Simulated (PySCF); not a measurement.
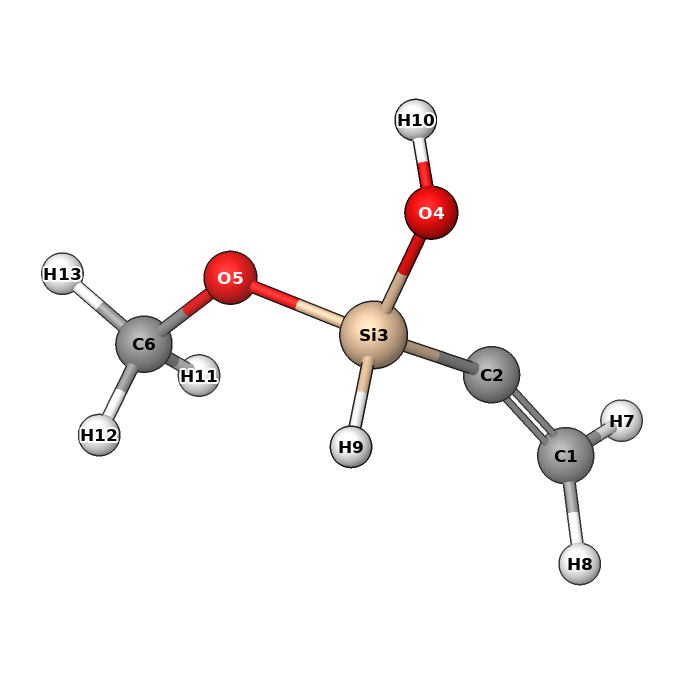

The species is neutral and a spin doublet. The geometry was computed by an optimisation with GFN2-xTB. No frequency run is at hand to confirm it as a minimum. Level of theory: UKS B3LYP, pcH-1 on C H O Si, non-relativistic (PySCF 2.14.0).

Give the isotropic hyperfine couplings (Fermi-contact term alone) of C1, C2, Si3, O4, O5, C6, H7, H8, H9, H10, H11, H12, H13.

```tsv
atom	isotope	a_iso (MHz)
C1	13C	−45.6
C2	13C	147.0
Si3	29Si	19.9
O4	17O	−1.2
O5	17O	−2.7
C6	13C	0.3
H7	1H	159.9
H8	1H	189.9
H9	1H	64.8
H10	1H	−0.5
H11	1H	0.0
H12	1H	−0.1
H13	1H	0.0
```

The geometry is semi-empirical. Around Si such bond lengths and angles can be off by a tenth of an ångström or more and by several degrees, and values that hang on the shape move with them.

Timing: the PySCF run behind this (13 atoms in its input) took 95 s on one thread of AMD EPYC, with a peak memory of 0.87 GiB. The host was shared with other jobs.
